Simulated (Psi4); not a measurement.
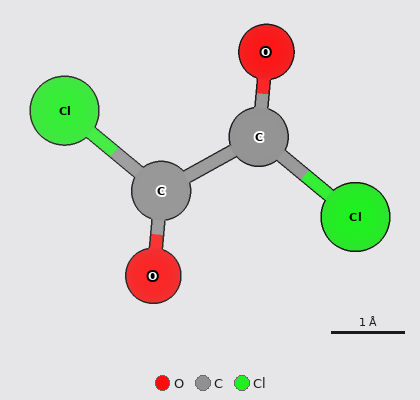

**Figure 1.** The structure (ball-and-stick view, seen on its broad side). Bond lengths as drawn: C–C 1.55 Å, C–Cl 1.74 Å and C–O 1.18 Å.

**Energy and gradient calculation, with input and output: C2Cl2O2**

The run: energy and gradient calculation of C2Cl2O2 (oxalyl chloride), SMILES O=C(Cl)C(=O)Cl. Method and program: PBE0/cc-pVDZ, RKS (Psi4 1.11).

The geometry comes from this level: PBE0-D4/def2-TZVP.

### Input (input.dat)
```
memory 2200 MB

molecule {
  O     -0.667520     0.058180    -1.601430
  C     -0.366670    -0.394680    -0.556790
  Cl    -0.691810    -2.033160    -0.075020
  C      0.367830     0.394310     0.556280
  O      0.677270    -0.061320     1.597200
  Cl     0.680910     2.036670     0.079750
  symmetry c1
  no_reorient
  no_com
}

set {
  basis cc-pVDZ
  puream true
  e_convergence 1e-09
  d_convergence 1e-08
  scf_type pk
  dft_radial_points 99
  dft_spherical_points 590
}

e_tot, wfn = gradient('pbe0', return_wfn=True)
oeprop(wfn, 'DIPOLE', 'QUADRUPOLE', 'WIBERG_LOWDIN_INDICES')
print_variables()
```

Run on 1 thread of Intel Xeon @ 2.50GHz (Skylake/Cascade Lake), 32 GiB of memory available, shared host.

Run as:
```bash
psi4 input.dat output.dat -n 1
```

### The program's output
```
Psi4 1.11 release

gradient() will perform analytic gradient computation.

   => Loading Basis Set <=

    Name: CC-PVDZ
    Role: ORBITAL
    Keyword: BASIS

         ---------------------------------------------------------
                                   SCF
                              RKS Reference
                        1 Threads,   2098 MiB Core
         ---------------------------------------------------------

  ==> Geometry <==

    Molecular point group: c1
    Full point group: C1

    Geometry (in Angstrom), charge = 0, multiplicity = 1:

       Center              X                  Y                   Z               Mass
    ------------   -----------------  -----------------  -----------------  -----------------
         O           -0.667520000000     0.058180000000    -1.601430000000    15.994914619570
         C           -0.366670000000    -0.394680000000    -0.556790000000    12.000000000000
         CL          -0.691810000000    -2.033160000000    -0.075020000000    34.968852682000
         C            0.367830000000     0.394310000000     0.556280000000    12.000000000000
         O            0.677270000000    -0.061320000000     1.597200000000    15.994914619570
         CL           0.680910000000     2.036670000000     0.079750000000    34.968852682000

  Running in c1 symmetry.

  Rotational constants: A =      0.16612  B =      0.05073  C =      0.03886 [cm^-1]
  Rotational constants: A =   4980.24722  B =   1520.82108  C =   1165.06903 [MHz]
  Nuclear repulsion =  328.320572492438885

  Charge       = 0
  Multiplicity = 1
  Electrons    = 62
  Nalpha       = 31
  Nbeta        = 31

  ==> Algorithm <==

  SCF Algorithm Type is PK.
  DIIS enabled.
  MOM disabled.
  Fractional occupation disabled.
  Guess Type is SAD.
  Energy threshold   = 1.00e-09
  Density threshold  = 1.00e-08
  Integral threshold = 1.00e-12

  ==> Primary Basis <==

  Basis Set: CC-PVDZ
    Blend: CC-PVDZ
    Number of shells: 40
    Number of basis functions: 92
    Number of Cartesian functions: 98
    Spherical Harmonics?: true
    Max angular momentum: 2

  ==> DFT Potential <==

   => LibXC <=

    Version 7.1.2

   => Composite Functional: PBE0 <=

    PBE0 Hyb-GGA Exchange-Correlation Functional

    Deriv               =              1
    GGA                 =           TRUE
    Meta                =          FALSE

    Exchange Hybrid     =           TRUE
    MP2 Hybrid          =          FALSE

   => Exchange Functionals <=

    0.7500   Perdew, Burke & Ernzerhof

   => Exact (HF) Exchange <=

    0.2500               HF

   => Correlation Functionals <=

    1.0000   Perdew, Burke & Ernzerhof

   => LibXC Density Thresholds  <==

    XC_HYB_GGA_XC_PBEH:  1.00E-15

   => Molecular Quadrature <=

    Radial Scheme          =       TREUTLER
    Pruning Scheme         =           NONE
    Nuclear Scheme         =       TREUTLER

    Blocking Scheme        =         OCTREE
    BS radius alpha        =              1
    Pruning alpha          =              1
    Radial Points          =             99
    Spherical Points       =            590
    Total Points           =         321960
    Total Blocks           =           2401
    Max Points             =            256
    Max Functions          =             92
    Weights Tolerance      =       1.00E-15

  ==> Integral Setup <==

  Using in-core PK algorithm.
   Calculation information:
      Number of atoms:                   6
      Number of AO shells:              40
      Number of primitives:            188
      Number of atomic orbitals:        98
      Number of basis functions:        92

      Integral cutoff                 1.00e-12
      Number of threads:                 1

  Performing in-core PK
  Using 18305562 doubles for integral storage.
  We computed 311207 shell quartets total.
  Whereas there are 336610 unique shell quartets.

  ==> DiskJK: Disk-Based J/K Matrices <==

    J tasked:                  Yes
    K tasked:                  Yes
    wK tasked:                  No
    Memory [MiB]:              843
    Schwarz Cutoff:          1E-12

  Cached 100.0% of DFT collocation blocks in 0.713 [GiB].

  Minimum eigenvalue in the overlap matrix is 4.3920865499E-03.
  Reciprocal condition number of the overlap matrix is 1.0735479831E-03.
    Using symmetric orthogonalization.

  ==> Pre-Iterations <==

  SCF Guess: Superposition of Atomic Densities via on-the-fly atomic UHF (no occupation information).

   -------------------------
    Irrep   Nso     Nmo
   -------------------------
     A         92      92
   -------------------------
    Total      92      92
   -------------------------

  ==> Iterations <==

                        Total Energy        Delta E     RMS |[F,P]|

   @RKS iter SAD: -1146.30883631815573   -1.14631e+03   0.00000e+00
   @RKS iter   1: -1146.35979918953785   -5.09629e-02   7.12119e-03 ADIIS/DIIS
   @RKS iter   2: -1145.84861641103339    5.11183e-01   1.43050e-02 ADIIS/DIIS
   @RKS iter   3: -1146.52392177470983   -6.75305e-01   1.25547e-03 ADIIS/DIIS
   @RKS iter   4: -1146.52913290674383   -5.21113e-03   6.18203e-04 ADIIS/DIIS
   @RKS iter   5: -1146.53067039317943   -1.53749e-03   1.85590e-04 ADIIS/DIIS
   @RKS iter   6: -1146.53082971062531   -1.59317e-04   2.52742e-05 DIIS
   @RKS iter   7: -1146.53083220577832   -2.49515e-06   6.58907e-06 DIIS
   @RKS iter   8: -1146.53083240443311   -1.98655e-07   6.95784e-07 DIIS
   @RKS iter   9: -1146.53083240725346   -2.82034e-09   9.68489e-08 DIIS
   @RKS iter  10: -1146.53083240730143   -4.79758e-11   5.70700e-08 DIIS
   @RKS iter  11: -1146.53083240731144   -1.00044e-11   2.88865e-08 DIIS
   @RKS iter  12: -1146.53083240731280   -1.36424e-12   4.16114e-09 DIIS
  Energy and wave function converged.

  ==> Post-Iterations <==

   Electrons on quadrature grid:
      Ntotal   =   61.9999997249 ; deviation = -2.751e-07

    Orbital Energies [Eh]
    ---------------------

    Doubly Occupied:

       1A   -101.754208     2A   -101.754208     3A    -19.287981
       4A    -19.287970     5A    -10.420861     6A    -10.420711
       7A     -9.571862     8A     -9.571817     9A     -7.305942
      10A     -7.305942    11A     -7.297761    12A     -7.297761
      13A     -7.295896    14A     -7.295895    15A     -1.175564
      16A     -1.160805    17A     -0.918615    18A     -0.917598
      19A     -0.729978    20A     -0.590049    21A     -0.555954
      22A     -0.539323    23A     -0.523488    24A     -0.504629
      25A     -0.465621    26A     -0.393350    27A     -0.374224
      28A     -0.373540    29A     -0.365659    30A     -0.356584
      31A     -0.322138

    Virtual:

      32A     -0.120275    33A     -0.002759    34A      0.014031
      35A      0.071500    36A      0.200841    37A      0.248991
      38A      0.267566    39A      0.404782    40A      0.428843
      41A      0.454442    42A      0.477829    43A      0.496283
      44A      0.504471    45A      0.539968    46A      0.541902
      47A      0.544402    48A      0.549807    49A      0.582367
      50A      0.606882    51A      0.661456    52A      0.662431
      53A      0.664092    54A      0.674629    55A      0.717942
      56A      0.718900    57A      0.742329    58A      0.743217
      59A      0.801386    60A      0.837790    61A      0.911209
      62A      0.983592    63A      0.989003    64A      0.991955
      65A      1.027878    66A      1.039368    67A      1.055386
      68A      1.059152    69A      1.145234    70A      1.199988
      71A      1.211237    72A      1.281423    73A      1.401052
      74A      1.480865    75A      1.541632    76A      1.627083
      77A      1.644195    78A      1.811671    79A      1.884571
      80A      1.885993    81A      2.103734    82A      2.328877
      83A      2.589350    84A      2.636978    85A      2.639055
      86A      2.657100    87A      3.005118    88A      3.052639
      89A      3.195039    90A      3.260200    91A      3.437838
      92A      3.446042

    Final Occupation by Irrep:
              A
    DOCC [    31 ]
    NA   [    31 ]
    NB   [    31 ]

  @RKS Final Energy: -1146.53083240731280

   => Energetics <=

    Nuclear Repulsion Energy =            328.3205724924388846
    One-Electron Energy =               -2232.4074863572559480
    Two-Electron Energy =                 821.0513888242728626
    DFT Exchange-Correlation Energy =     -63.4953073667687633
    Empirical Dispersion Energy =           0.0000000000000000
    VV10 Nonlocal Energy =                  0.0000000000000000
    Total Energy =                      -1146.5308324073128006

Computation Completed

Properties will be evaluated at   0.000000,   0.000000,   0.000000 [a0]

Properties computed using the SCF density matrix

 Multipole Moments:

 ------------------------------------------------------------------------------------
     Multipole            Electronic (a.u.)      Nuclear  (a.u.)        Total (a.u.)
 ------------------------------------------------------------------------------------

 L = 1.  Multiply by 2.5417464519 to convert [e a0] to [Debye]
 Dipole X            :          0.1869861           -0.1896151           -0.0026290
 Dipole Y            :         -0.0602482            0.0610948            0.0008467
 Dipole Z            :         -0.0810824            0.0822220            0.0011396
 Magnitude           :                                                    0.0029879

 ------------------------------------------------------------------------------------

	total time  =         43 seconds =       0.72 minutes

         ------------------------------------------------------------
                                   SCF GRAD
         ------------------------------------------------------------

  ==> Geometry <==

    Molecular point group: c1
    Full point group: C1

    Geometry (in Angstrom), charge = 0, multiplicity = 1:

       Center              X                  Y                   Z               Mass
    ------------   -----------------  -----------------  -----------------  -----------------
         O           -0.667520000000     0.058180000000    -1.601430000000    15.994914619570
         C           -0.366670000000    -0.394680000000    -0.556790000000    12.000000000000
         CL          -0.691810000000    -2.033160000000    -0.075020000000    34.968852682000
         C            0.367830000000     0.394310000000     0.556280000000    12.000000000000
         O            0.677270000000    -0.061320000000     1.597200000000    15.994914619570
         CL           0.680910000000     2.036670000000     0.079750000000    34.968852682000

  Nuclear repulsion =  328.320572492438885

  ==> Basis Set <==

  Basis Set: CC-PVDZ
    Blend: CC-PVDZ
    Number of shells: 40
    Number of basis functions: 92
    Number of Cartesian functions: 98
    Spherical Harmonics?: true
    Max angular momentum: 2

  ==> DirectJKGrad: Integral-Direct SCF Gradients <==

    Gradient:                    1
    J tasked:                  Yes
    K tasked:                  Yes
    wK tasked:                  No
    Integrals threads:           1
    Schwarz Cutoff:          1E-12

  ==> DFT Potential <==

   => LibXC <=

    Version 7.1.2

   => Composite Functional: PBE0 <=

    PBE0 Hyb-GGA Exchange-Correlation Functional

    Deriv               =              1
    GGA                 =           TRUE
    Meta                =          FALSE

    Exchange Hybrid     =           TRUE
    MP2 Hybrid          =          FALSE

   => Exchange Functionals <=

    0.7500   Perdew, Burke & Ernzerhof

   => Exact (HF) Exchange <=

    0.2500               HF

   => Correlation Functionals <=

    1.0000   Perdew, Burke & Ernzerhof

   => LibXC Density Thresholds  <==

    XC_HYB_GGA_XC_PBEH:  1.00E-15

   => Molecular Quadrature <=

    Radial Scheme          =       TREUTLER
    Pruning Scheme         =           NONE
    Nuclear Scheme         =       TREUTLER

    Blocking Scheme        =         OCTREE
    BS radius alpha        =              1
    Pruning alpha          =              1
    Radial Points          =             99
    Spherical Points       =            590
    Total Points           =         321960
    Total Blocks           =           2401
    Max Points             =            256
    Max Functions          =             92
    Weights Tolerance      =       1.00E-15

  -Total Gradient:
     Atom            X                  Y                   Z
    ------   -----------------  -----------------  -----------------
       1        0.003127070910    -0.004417352270     0.010578031793
       2       -0.003940363130    -0.002063713726    -0.007592405402
       3        0.001128542113     0.006192540176    -0.002033669599
       4        0.003963082424     0.002055287723     0.007581771388
       5       -0.003178642937     0.004432641596    -0.010555782476
       6       -0.001098176168    -0.006199891383     0.002021398984

	total time  =         83 seconds =       1.38 minutes

Properties will be evaluated at   0.000000,   0.000000,   0.000000 [a0]
OEProp: No title given, name of density matrix used for the following properties is 'SCF density'

 Multipole Moments:

 ------------------------------------------------------------------------------------
     Multipole            Electronic (a.u.)      Nuclear  (a.u.)        Total (a.u.)
 ------------------------------------------------------------------------------------

 L = 1.  Multiply by 2.5417464519 to convert [e a0] to [Debye]
 Dipole X            :          0.1869861           -0.1896151           -0.0026290
 Dipole Y            :         -0.0602482            0.0610948            0.0008467
 Dipole Z            :         -0.0810824            0.0822220            0.0011396
 Magnitude           :                                                    0.0029879

 L = 2.  Multiply by 1.3450342976 to convert [e a0^2] to [Debye ang]
 Quadrupole XX       :       -122.3866605           88.8151220          -33.5715385
 Quadrupole XY       :       -173.5033469          173.4914203           -0.0119266
 Quadrupole XZ       :        -78.6000765           76.6488436           -1.9512329
 Quadrupole YY       :       -542.7934754          509.6433357          -33.1501397
 Quadrupole YZ       :        -22.7799995           23.0687127            0.2887132
 Quadrupole ZZ       :       -197.5971694          160.1464714          -37.4506980
 Traceless XX        :        165.2057746         -164.0531877            1.1525869
 Traceless YY        :       -255.2010403          256.7750260            1.5739857
 Traceless ZZ        :         89.9952657          -92.7218383           -2.7265726

 ------------------------------------------------------------------------------------

  Wiberg Bond Indices using Orthogonal Lowdin Orbitals:

  Irrep: 1 Size: 6 x 6

                 1                   2                   3                   4                   5

    1     0.00000000000000     2.57902415083989     0.18664358266588     0.10388636909410     0.03359380878687
    2     2.57902415083989     0.00000000000000     1.40056835605589     1.04150389699888     0.10388714090148
    3     0.18664358266588     1.40056835605589     0.00000000000000     0.09465851104108     0.02035289652300
    4     0.10388636909410     1.04150389699888     0.09465851104108     0.00000000000000     2.57902227708805
    5     0.03359380878687     0.10388714090148     0.02035289652300     2.57902227708805     0.00000000000000
    6     0.02035144489811     0.09465651104392     0.03014808125162     1.40056532895275     0.18664308416628

                 6

    1     0.02035144489811
    2     0.09465651104392
    3     0.03014808125162
    4     1.40056532895275
    5     0.18664308416628
    6     0.00000000000000

  Atomic Valences:

 #  #
 Irrep: 1
      1:    2.923499356284851
      2:    5.219640055840054
      3:    1.732371427537466
      4:    5.219636383174858
      5:    2.923499207465683
      6:    1.732364450312678

  Variable Map:
  ----------------------------------------------------------------------------
  "CURRENT ENERGY"              =>   -1146.530832407313
  "CURRENT REFERENCE ENERGY"    =>   -1146.530832407313
  "DD SOLVATION ENERGY"         =>       0.000000000000
  "DFT FUNCTIONAL TOTAL ENERGY" =>   -1146.530832407313
  "DFT TOTAL ENERGY"            =>   -1146.530832407313
  "DFT VV10 ENERGY"             =>       0.000000000000
  "DFT XC ENERGY"               =>     -63.495307366769
  "GRID ELECTRONS ALPHA"        =>      30.999999862428
  "GRID ELECTRONS BETA"         =>      30.999999862428
  "GRID ELECTRONS TOTAL"        =>      61.999999724857
  "NUCLEAR REPULSION ENERGY"    =>     328.320572492439
  "ONE-ELECTRON ENERGY"         =>   -2232.407486357256
  "PCM POLARIZATION ENERGY"     =>       0.000000000000
  "PE ENERGY"                   =>       0.000000000000
  "SCF ITERATION ENERGY"        =>   -1146.530832407313
  "SCF ITERATIONS"              =>      12.000000000000
  "SCF TOTAL ENERGY"            =>   -1146.530832407313
  "TWO-ELECTRON ENERGY"         =>     821.051388824273
  "XC GRID RADIAL POINTS"       =>      99.000000000000
  "XC GRID SPHERICAL POINTS"    =>     590.000000000000
  "XC GRID TOTAL POINTS"        =>  321960.000000000000

  Array Variable Map:
  ----------------------------------------------------------------------------
  "CURRENT DIPOLE"              =>      -0.002629004761 ... 0.001139620110 1 by 3
  "CURRENT GRADIENT"            =>       0.003127070910 ... 0.002021398984 6 by 3
  "DFT TOTAL GRADIENT"          =>       0.003127070910 ... 0.002021398984 6 by 3
  "DIPOLE"                      =>      -0.002629004761 ... 0.001139620110 1 by 3
  "QUADRUPOLE"                  =>     -33.571538541539 ... -37.450698006492 1 by 6
  "SCF DIPOLE"                  =>      -0.002629004761 ... 0.001139620110 1 by 3
  "SCF TOTAL ENERGIES"          =>   -1146.308836318156 ... -1146.530832407313 1 by 13
  "SCF TOTAL GRADIENT"          =>       0.003127070910 ... 0.002021398984 6 by 3

    Psi4 run time: 0:02:05.93
```

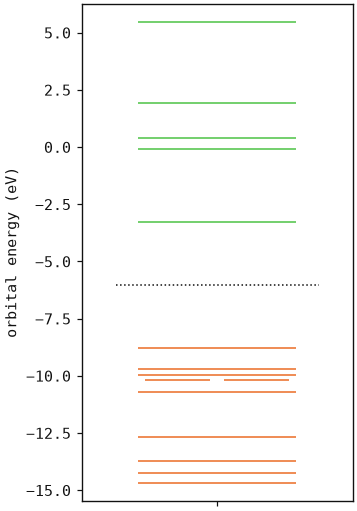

**Figure 2.** Orbital energies near the frontier; the dotted line parts filled from empty levels, and levels within 0.02 eV of each other stand side by side. Highest filled −8.77 eV, lowest empty −3.27 eV, 5.50 eV apart.

### Summary

| quantity | value |
| --- | --- |
| outcome | converged |
| total energy | −1146.530832 hartree |
| basis functions | 92 |
| largest force | 0.611 eV/Å |
| HOMO | −8.77 eV |
| LUMO | −3.27 eV |
| dipole moment | 0.01 D |
| wall time | 2.1 min |
| peak memory | 1.2 GiB |
